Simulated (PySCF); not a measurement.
## Excited-state calculation, with input and output: C3H8O3SSi

The run: excited-state calculation of C3H8O3SSi. Method and program: TDDFT PBE0/def2-SVPD, vertical, gas phase, core orbitals frozen in the response (PySCF 2.14.0).

The geometry comes from this level: GFN2-xTB.

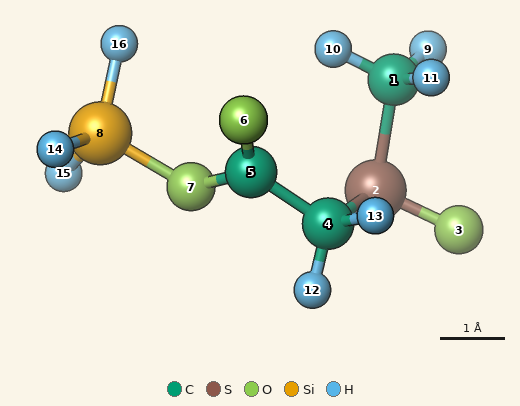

The structure (ball-and-stick view, seen at a tilt; atoms are numbered from 1 in the order of the input). Bond lengths as drawn: C–C 1.49 Å, C–H 1.08 to 1.09 Å, C–O 1.20 to 1.33 Å, C–S 1.84 to 1.89 Å, H–Si 1.45 to 1.46 Å, O–S 1.46 Å and O–Si 1.67 Å.

## Input
```
{"job": {"kind": "uv", "xc": "PBE0", "basis": "def2-SVPD", "nstates": 6, "ntriplets": 2}, "charge": 0, "multiplicity": 1}
C     -1.895774     1.101452     0.233388
S     -1.559075    -0.468276     1.138159
O     -2.846936    -1.142644     1.249533
C     -0.697210    -1.321957    -0.306189
C      0.496950    -0.517774    -0.684155
O      0.626902     0.086019    -1.717701
O      1.406737    -0.482614     0.281182
Si     2.803220     0.418388     0.149357
H     -2.501301     1.725986     0.882858
H     -0.953104     1.590590     0.016860
H     -2.437947     0.889865    -0.681693
H     -0.410370    -2.296434     0.084501
H     -1.406604    -1.422592    -1.124148
H      3.589601    -0.077690    -0.972134
H      3.346073     0.107753     1.462675
H      2.431240     1.818870    -0.023903
```

The first line tells a small driver script what to run in PySCF; the rest is the geometry in Å.

Hardware: 1 CPU thread, shared host.

Command:
```bash
OMP_NUM_THREADS=1 python <driver script> task.json out
```

## What the program printed
```
coarse grid: 14728 points
cycle   1  E = -1030.9748940341  dE =  1.389e+00  |g| = 1.198e+00  |ddm| = 5.769e+00
cycle   2  E = -1029.8534732561  dE =  1.121e+00  |g| = 2.635e+00  |ddm| = 6.828e+00
cycle   3  E = -1031.2227224670  dE = -1.369e+00  |g| = 4.087e-01  |ddm| = 5.577e+00
cycle   4  E = -1031.2553199001  dE = -3.260e-02  |g| = 1.342e-01  |ddm| = 8.281e-01
cycle   5  E = -1031.2585800923  dE = -3.260e-03  |g| = 3.333e-02  |ddm| = 2.179e-01
cycle   6  E = -1031.2588054457  dE = -2.254e-04  |g| = 1.062e-02  |ddm| = 6.002e-02
cycle   7  E = -1031.2588262933  dE = -2.085e-05  |g| = 4.472e-03  |ddm| = 1.721e-02
cycle   8  E = -1031.2588298094  dE = -3.516e-06  |g| = 1.157e-03  |ddm| = 6.818e-03
final grid: 133896 points
cycle   9  E = -1031.3938537696  dE = -1.712e-05  |g| = 1.361e-02  |ddm| = 1.270e-01
cycle  10  E = -1031.3937747043  dE =  7.907e-05  |g| = 2.374e-02  |ddm| = 4.619e-02
cycle  11  E = -1031.3938905841  dE = -1.159e-04  |g| = 3.151e-03  |ddm| = 3.306e-02
cycle  12  E = -1031.3938925638  dE = -1.980e-06  |g| = 3.722e-04  |ddm| = 4.951e-03
cycle  13  E = -1031.3938925873  dE = -2.344e-08  |g| = 1.477e-04  |ddm| = 7.317e-04
cycle  14  E = -1031.3938925917  dE = -4.445e-09  |g| = 5.077e-05  |ddm| = 2.558e-04
cycle  15  E = -1031.3938925921  dE = -4.179e-10  |g| = 2.331e-05  |ddm| = 8.007e-05
```

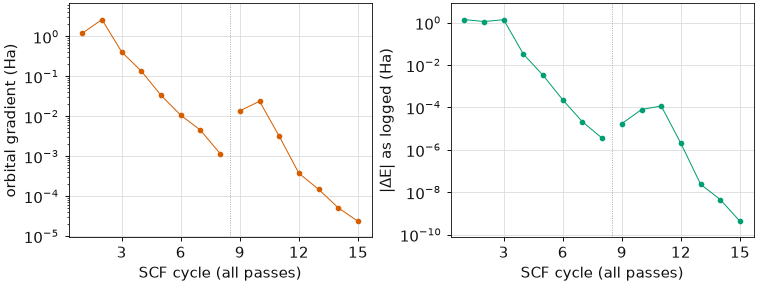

Convergence of the self-consistent field: orbital gradient and size of the energy change against the SCF cycle. The dotted line marks the change from a coarse to the final integration grid. The first 8 cycles use a coarse grid, the final grid takes over at cycle 9, and the field converges after 15 cycles in all.

```
converged SCF energy = -1031.3938925921

Static polarisability (au): isotropic 93.791, principal 83.402 86.913 111.058

Singlet excitations
state   eV       nm        f      main configurations
  1   4.9633    249.8   0.05401   H->L 0.95
  2   5.5092    225.0   0.00489   H-1->L 0.48, H-2->L 0.46
  3   5.8992    210.2   0.00519   H->L+2 0.50, H->L+1 0.20, H->L+3 0.15
  4   6.0795    203.9   0.00797   H->L+1 0.68, H->L+3 0.11, H->L+4 0.10
  5   6.2486    198.4   0.05211   H->L+2 0.33, H->L+3 0.28, H-1->L 0.13
  6   6.3446    195.4   0.12586   H-1->L 0.34, H-2->L 0.33, H->L+3 0.10

Triplet excitations (Tamm-Dancoff, eV): 4.3760 5.0110
```

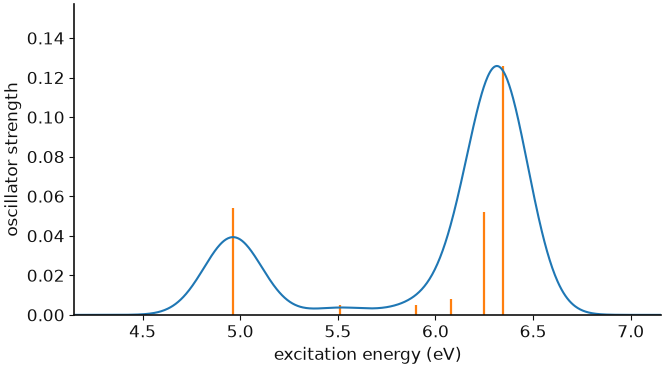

Computed excitations as sticks (degenerate states added up, dark ones marked on the axis), with a Gaussian envelope of 0.35 eV full width at half maximum, scaled to the tallest. Of the 6 states the lowest lies at 4.96 eV (f = 0.054); the strongest line is at 6.34 eV, or 195 nm (f = 0.126).

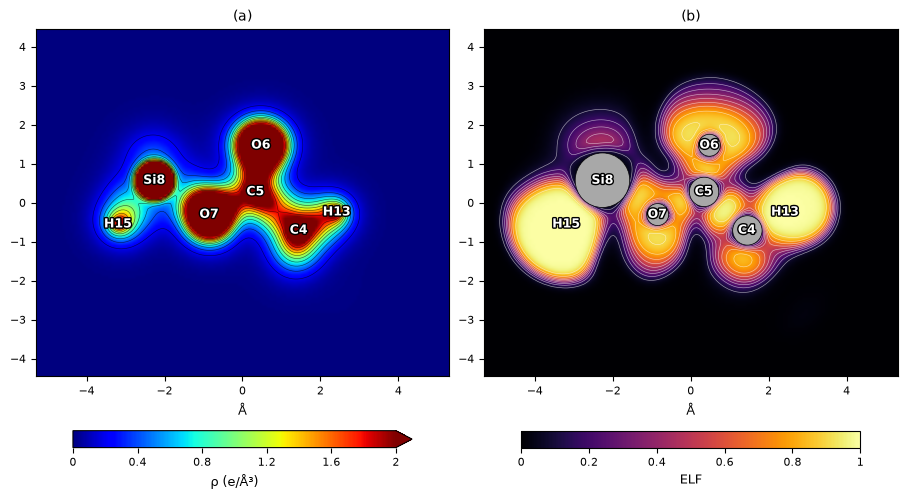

(a) total electron density; (b) electron localisation function on the plane of atoms O6, C5 and O7. Grey discs, where drawn, cover atomic cores. Atoms in the plane: C, O, Si and H. Si–O (1.67 Å): ρ at the midpoint is about 1.1 e/Å³; the ELF peaks at about 0.90 between the atoms, which marks a polar covalent bond.

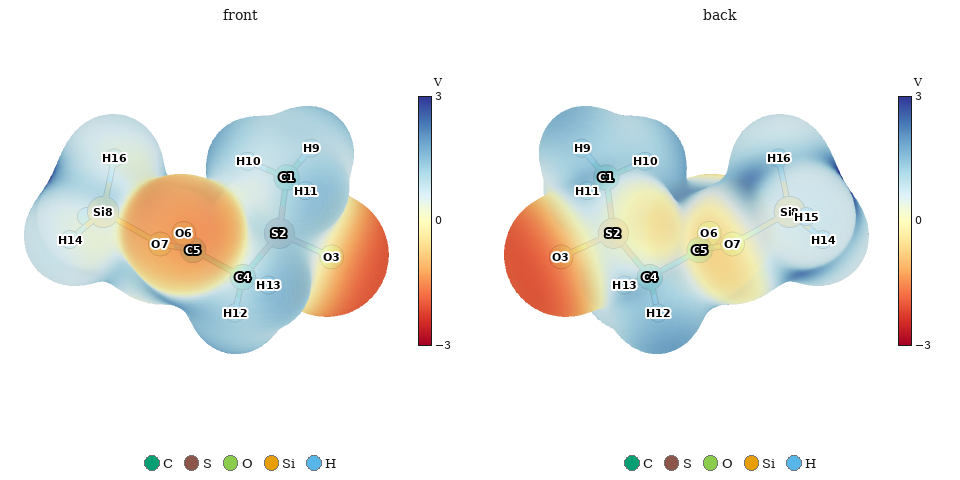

The electrostatic potential painted on the density surface at 0.004 e/bohr³, seen at a tilt and from behind; the colour scale runs from red (negative) to blue (positive). A positive charge is drawn to the negative regions and a negative charge to the positive ones. Its dipole moment is 3.03 D.

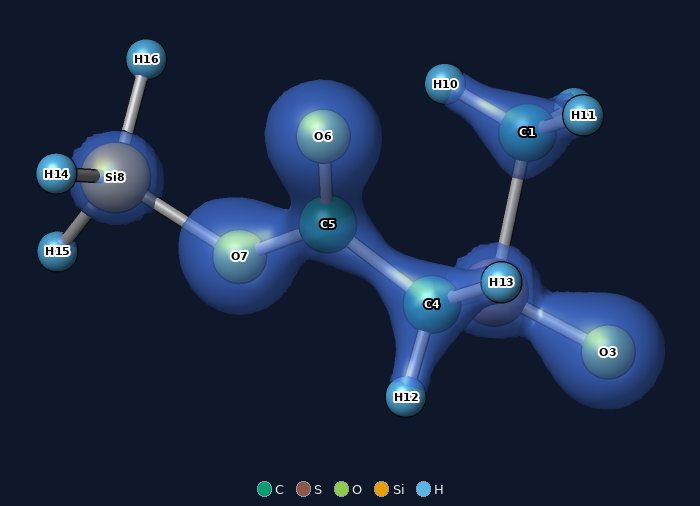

Isosurface of the electron density at 1.5 e/Å³ (blue), seen at a tilt. At this value the surface falls into seven separate pieces. It is pinched off along the Si–O (1.67 Å) contacts. On the grid the lowest density along these lines, outside the cores, is 2.9 e/Å³ (C–O, 1.20 Å), 1.9 e/Å³ (S–O, 1.46 Å), 1.8 e/Å³ (C–C, 1.49 Å) and 0.89 e/Å³ (Si–O, 1.67 Å).

## Summary

```csv
quantity,value
outcome,converged
total energy,−1031.393893 hartree
HOMO,−7.12 eV
LUMO,−1.00 eV
dipole moment,3.03 D
mean polarisability,93.79 a.u.
lowest singlet excitation,4.96 eV
wall time,52 s
peak memory,0.97 GiB
```

Hardware: one thread of Arm Neoverse V1. The machine was shared with other jobs.
